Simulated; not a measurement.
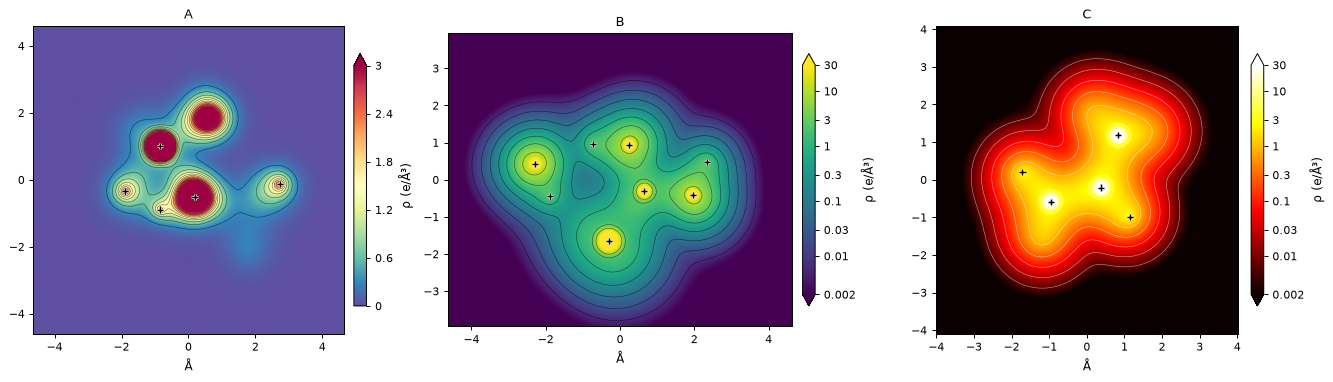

The total electron density of 3 systems, each on a plane through atoms (crosses mark nuclei in the plane).

These are results of RKS PBE0-D4/def2-TZVPP, not measurements.

System 1: H₈O₂Si₂, the plane of atoms H2, Si1 and O7. A transition-state structure; geometry: PBE0-D4/def2-TZVP.

```xyz
12

Si   -0.3494   -0.3053    1.2614
H     1.2472   -0.0322    1.8359
H    -0.1815   -1.7085    1.7430
H    -0.9245    0.6362    2.2461
O    -1.5361   -0.5572    0.0849
H     1.3166    0.4706    0.7765
O     0.5704    0.6407   -0.0151
Si    0.4797    0.5513   -1.6975
H    -2.0756   -1.3351    0.2275
H     1.6747    1.2808   -2.1863
H     0.5385   -0.8596   -2.1370
H    -0.7599    1.2184   -2.1393
```

System 2: Cl···C₃H₇, the plane of atoms C3, C2 and C5. A transition-state structure; geometry: PBE0-D4/def2-TZVP.

```yaml
atoms:
  - { symbol: Cl, position_ang: [-2.0886, 0.5167, 1.1811] }
  - { symbol: C, position_ang: [0.3135, -0.1636, 0.3801] }
  - { symbol: C, position_ang: [-0.0487, -1.1885, -0.6057] }
  - { symbol: H, position_ang: [0.4552, -0.4809, 1.4076] }
  - { symbol: C, position_ang: [0.5595, 1.1724, 0.0532] }
  - { symbol: H, position_ang: [1.1306, 1.7782, 0.7481] }
  - { symbol: H, position_ang: [0.6075, 1.4420, -0.9969] }
  - { symbol: H, position_ang: [-0.6238, 1.2940, 0.4239] }
  - { symbol: H, position_ang: [-0.5035, -0.7513, -1.4942] }
  - { symbol: H, position_ang: [0.8950, -1.6662, -0.9129] }
  - { symbol: H, position_ang: [-0.6969, -1.9528, -0.1842] }
```

System 3: CH₂O₂S···HF, the molecular plane. The reactant side of a reaction path; geometry: PBE0-D4/def2-TZVP; a saddle point, not a minimum.

```xyz
8

H     0.0316    0.5025    1.1121
O    -0.5228   -0.2458    0.7790
C    -0.2523   -0.4792   -0.4814
O    -0.9667   -1.4689   -0.9713
S     0.8421    0.3268   -1.4191
H     1.2671    1.4583    0.1627
F     1.1472    1.7184    1.0931
H    -1.5463   -1.8119   -0.2752
```

Q: Match each panel to its system.

A: Panel A is system 1, H₈O₂Si₂: the plane holds Si, H and O. Si–O (1.84 Å): ρ is about 0.76 e/Å³ halfway. Panel B is system 3, CH₂O₂S···HF: the plane holds H, O, C, S and F. F7···H1 (1.65 Å): the density falls to about 0.31 e/Å³ on the way; by its geometry a hydrogen bond between the two molecules, with no shared pair. Panel C is system 2, Cl···C₃H₇: the plane holds C and H. C–C (1.40 Å): ρ at the midpoint is about 2.1 e/Å³.

Time and hardware: 3 timed runs behind this (PBE0-D4/def2-TZVPP; inputs of 8 to 12 atoms) took 2 to 3 s of wall time each, on 4 threads of Arm Neoverse V1 or Arm Neoverse V2. Launch command: `dft run in.yaml --threads 4 --pin off --events-out ev --progress --plain --max-ram 9574MiB`. The hosts were shared, so the times are rough. The program was a development build.
